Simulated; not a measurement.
# Band structure of arsenene bilayer

Arsenene bilayer; a = 3.569 Å in the plane. The plot shows bands taken from a PBE calculation by the program (a plane-wave cutoff of 420 eV and 18 × 18 × 1 k-points). Zero is the top of the valence band.

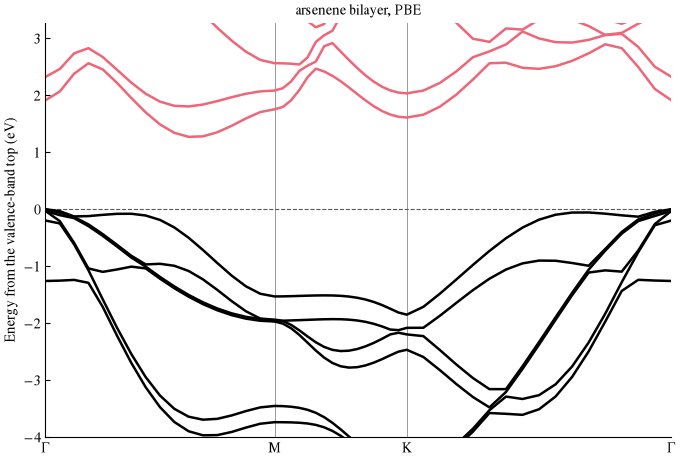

Along this path the valence-band top lies at Γ and the conduction-band bottom between M and Γ (about 38 % of the way from M). That makes an indirect gap of 1.27 eV. Vertical transitions start at 1.66 eV, between M and Γ (about 44 % of the way from M). Gaps from PBE tend to fall short of measured ones, often by a third or more. Spin–orbit coupling isn't included.

```
point  highest filled (eV)  lowest empty (eV)  difference (eV)
    Γ                 0.00               1.91             1.91
    M                −1.53               1.75             3.29
    K                −1.85               1.61             3.46
```

Run time: 31 s on 4 threads of Arm Neoverse V1, shared host (SCF, bands and DOS, PBE-D3(BJ), As, 4 atoms, k-mesh 18×18×1, cutoff 420 eV).
